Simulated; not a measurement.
A series of calculations on C2H8OSiTe

Part 1: Relaxation

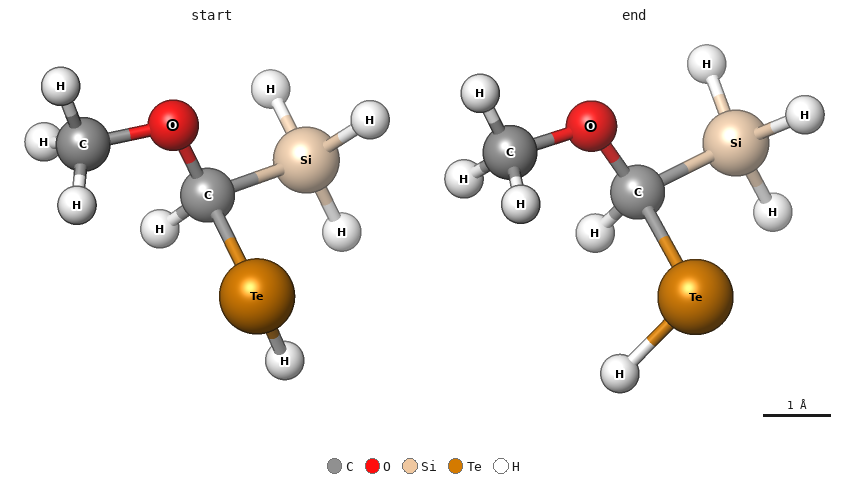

The structure of C2H8OSiTe before (left) and after (right) a relaxation, at one scale.

Style: ball-and-stick. Shown at a tilt.

The run was meant to prepare an end point of a later path (torsion) calculation, from a guessed geometry; whether the relaxed structure still is that end point isn't judged here.

These are results of an electronic-structure code, RKS PBE-D4/def2-SVP, not measurements. (no spin polarisation; force threshold 0.015 eV/Å; at most 40 steps)

What changed between the two?

The energy falls by 0.516 eV in 14 accepted moves (15 points after the start). Largest force component: 3 eV/Å at the start, 0.0055 eV/Å at the end. The line search rejected the trial step at point 11 of the run, counted from 0. The atom that moves furthest after the best rigid fit is an H atom (1.54 Å). Largest moves by element: H 1.54 Å, Si 0.28 Å, Te 0.27 Å, O 0.26 Å, C 0.22 Å. Some distances before and after: C–Te 2.161 → 2.281 Å, H–Si 1.417 → 1.501 Å, C–H 1.174 → 1.106 Å, C–H 1.072 → 1.116 Å. Bond angles that change, for instance: C–O–C 107.7° → 115.3°, H–C–H 115.3° → 108.6°, C–Si–H 104.3° → 109.9°. Among other motions, groups turn about C–Te by about 70°. The run took 54 s on 2 threads of Arm Neoverse V1 (shared host), peak memory 0.18 GiB.

Part 2: Relaxation

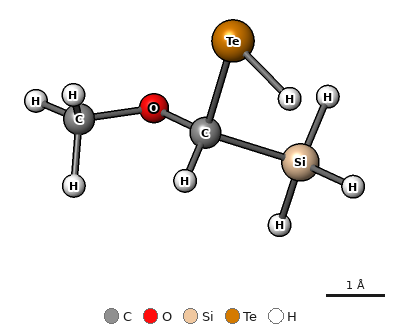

Starting structure of C2H8OSiTe. A ball-and-stick model, seen from a free direction.

The run was meant to prepare an end point of a later path (torsion) calculation, from a guessed geometry; whether the relaxed structure still is that end point isn't judged here.

Method: RKS PBE-D4/def2-SVP.

Input file:
```yaml
crystal:
  periodic: [false, false, false]
  atoms:
    - { symbol: C, position_ang: [-1.7708, -0.5985, 0.9978] }
    - { symbol: O, position_ang: [-1.1437, 0.2986, 0.0927] }
    - { symbol: C, position_ang: [-1.75112, 0.14287, -1.14109] }
    - { symbol: Si, position_ang: [-1.58894, 1.70905, -2.20929] }
    - { symbol: Te, position_ang: [-0.78391, -1.42315, -2.27416] }
    - { symbol: H, position_ang: [-2.8698, -0.1928, 1.0744] }
    - { symbol: H, position_ang: [-1.812, -1.5933, 0.6007] }
    - { symbol: H, position_ang: [-1.3299, -0.5108, 1.9962] }
    - { symbol: H, position_ang: [-2.82828, -0.13152, -1.10348] }
    - { symbol: H, position_ang: [-0.15433, 2.01348, -2.29676] }
    - { symbol: H, position_ang: [-2.24731, 2.7824, -1.39354] }
    - { symbol: H, position_ang: [-2.1999, 1.53896, -3.47625] }
    - { symbol: H, position_ang: [-1.86979, -1.23055, -3.53737] }
basis:
  gaussian: { orbitals: def2-SVP }
hamiltonian:
  xc: pbe
  dispersion: d4
relax:
  f_tol: 0.015
  max_steps: 40
```

Command:
```bash
dft run input.yaml --threads 2 --pin off --max-ram 3072MiB --backend cpu --events-out ev --progress --plain --runs-dir out
```

### Where does the relaxation end?

After 15 accepted moves (16 points after the start) the energy has fallen by 0.541 eV. The largest force component goes from 2.5 to 0.01 eV/Å. The line search rejected the trial step at point 10 of the run, counted from 0. H13 moves most after the best rigid fit: 1.51 Å. By element the largest moves are H 1.51 Å, O 0.32 Å, Si 0.29 Å, Te 0.26 Å, C 0.24 Å. Some distances before and after: C3–Te5 2.161 → 2.281 Å, Si4–H12 1.417 → 1.501 Å, C1–H6 1.174 → 1.116 Å, C1–H7 1.072 → 1.116 Å. Bond angles that change, for instance: O2–C1–H6 103.7° → 111.5°, C1–O2–C3 107.7° → 115.4°, H7–C1–H8 115.3° → 109.5°. Among other motions, groups turn about C3–Te5 by about 70°.

The structure at the end:

```xyz
13

C    -1.8237   -0.6820    0.8787
O    -1.4385    0.4071    0.0600
C    -1.8466    0.3302   -1.2603
Si   -1.4943    1.9814   -2.1514
Te   -0.7710   -1.2680   -2.4809
H    -2.9329   -0.7984    0.9082
H    -1.3760   -1.6322    0.5026
H    -1.4505   -0.4758    1.8994
H    -2.9123    0.0155   -1.3726
H    -0.0126    2.1278   -2.3592
H    -1.9905    3.1313   -1.3148
H    -2.2026    1.9724   -3.4749
H    -2.0984   -2.3045   -2.5049
```

The end point in the same view:

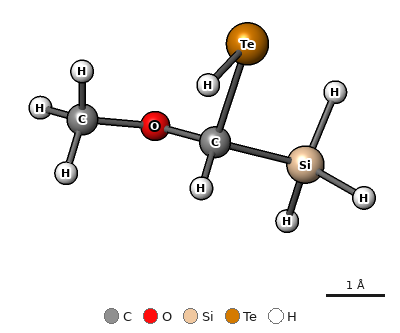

Part 3: Path

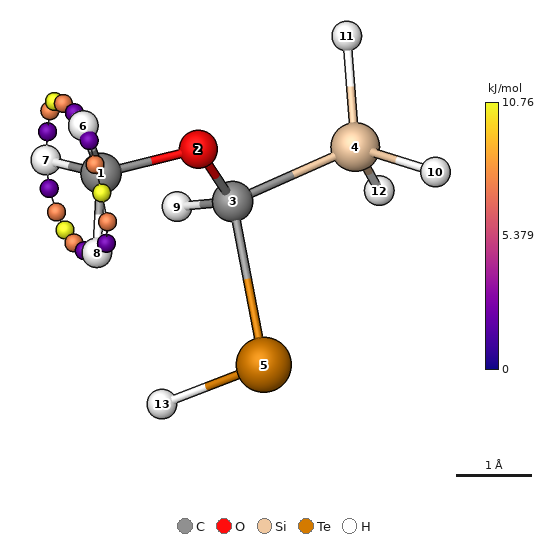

A nudged-elastic-band calculation for C2H8OSiTe. Images are numbered from 0 (start) to 6 (end). The start is drawn whole; smaller spheres mark the moving atoms (H) in the later images, joined by lines and coloured by the energy of the image relative to the start. The picture is a ball-and-stick view, seen at a tilt.

Method: RKS PBE-D4/def2-SVP. Set-up: 5 movable images; climbing image; force threshold 0.03 eV/Å; iteration limit 60; starting path by image-dependent pair potential.

**Describe the path and its energy.**

The motion is a rotation about the C1–O2 bond by about 120°. No bond forms or breaks between the ends. Bond angles that change up to the highest image, for instance: C1–O2–C3 115.3° → 117.4°. The two ends have the same energy, and the highest point, image 3, lies 10.8 kJ/mol above the start. The band converged in 7 iterations. The largest component of the band force went from 0.88 to 0.018 eV/Å. The climbing image converged on the top of the path. Its vibrational analysis gives one imaginary mode (215i cm⁻¹), as a transition state must have.

Cost: 2 min on 2 threads of Arm Neoverse V1, with other jobs on the host, peak memory 0.18 GiB.
